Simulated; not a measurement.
**C$_{2}$H$_{5}$FNSi (charge −1): single-point calculation**

System: C$_{2}$H$_{5}$FNSi, charge −1.
Method: PBE0/def2-SVP, RKS, dispersion D4.

The geometry was optimised with B3LYP/def2-SVP.

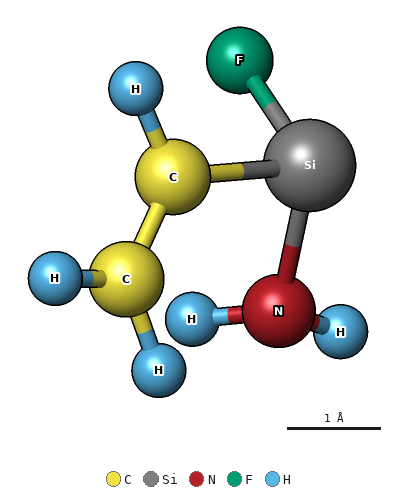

Figure 1. The input geometry (ball-and-stick view, seen at a tilt). Bond lengths as drawn: C–C 1.35 Å, C–H 1.10 to 1.11 Å, C–Si 1.95 Å, F–Si 1.72 Å, H–N 1.02 to 1.03 Å and N–Si 1.82 Å.

## Key numbers

```tsv
quantity	value
outcome	converged
total energy	−522.720655 hartree
SCF energy	−522.713019 hartree
dispersion energy	−0.007637 hartree
basis functions	99
SCF solution under orbital rotations	stable
hardware	1 thread of Arm Neoverse V1, 24 GiB of memory available, shared host
wall time	2.9 s
peak memory	0.17 GiB
```

## The input
```yaml
crystal:
  periodic: [false, false, false]
  atoms:
    - symbol: C
      position_ang: [-0.752536, 1.188190, -0.912633]
    - symbol: C
      position_ang: [-0.597545, -0.148925, -0.925622]
    - symbol: Si
      position_ang: [0.885057, -1.179755, -0.192847]
    - symbol: N
      position_ang: [1.204917, -0.065547, 1.208319]
    - symbol: F
      position_ang: [-0.097386, -2.403568, 0.518750]
    - symbol: H
      position_ang: [-1.561870, 1.716230, -1.443833]
    - symbol: H
      position_ang: [-0.048520, 1.820528, -0.354457]
    - symbol: H
      position_ang: [-1.342792, -0.718330, -1.513193]
    - symbol: H
      position_ang: [1.989793, -0.356882, 1.791030]
    - symbol: H
      position_ang: [0.404182, 0.096858, 1.827487]
basis:
  gaussian:
    orbitals: def2-SVP
total_charge: -1
hamiltonian:
  xc: pbe0
  dispersion: d4
```

Command:
```bash
dft run molecule.yaml --threads 1 --pin off --max-ram 3480MiB --events-out events.jsonl --progress --plain --runs-dir runs
```

## Output
```
Functional definition: PBE0
  name "PBE0"
  parameter a = 0.25
  parameter kappa = 0.804
  parameter beta = 0.06672455060314922
  exchange = (1 - a)*pbe_x(kappa = kappa, mu = beta*pi^2/3) + a*exact_x
  correlation = pbe_c(beta = beta)
1122 factors; their error is unknown
mean field evaluation 1: about -14219.3994 eV, gradient 4.3e1 eV
mean field evaluation 2: about -14215.6244 eV, gradient 5.8e1 eV
mean field evaluation 4: about -14223.6832 eV, gradient 2.6e0 eV
mean field evaluation 8: about -14223.6986 eV, gradient 5.9e-2 eV
mean field evaluation 16: about -14223.7458 eV, gradient 3.9e-5 eV
mean field -14223.74582514 eV, -522.7130178725 hartree, gradient 3.9e-5 eV, S^2 0.000000; 0 other end points of the search recorded, 0 dependent functions left out
reference -14223.74584886 eV, -522.7130187443 hartree; 24, 24 occupied and 75, 75 virtual orbitals, 1122 factors
Total energy: -14223.95365346 eV, -522.7206554226 hartree
```
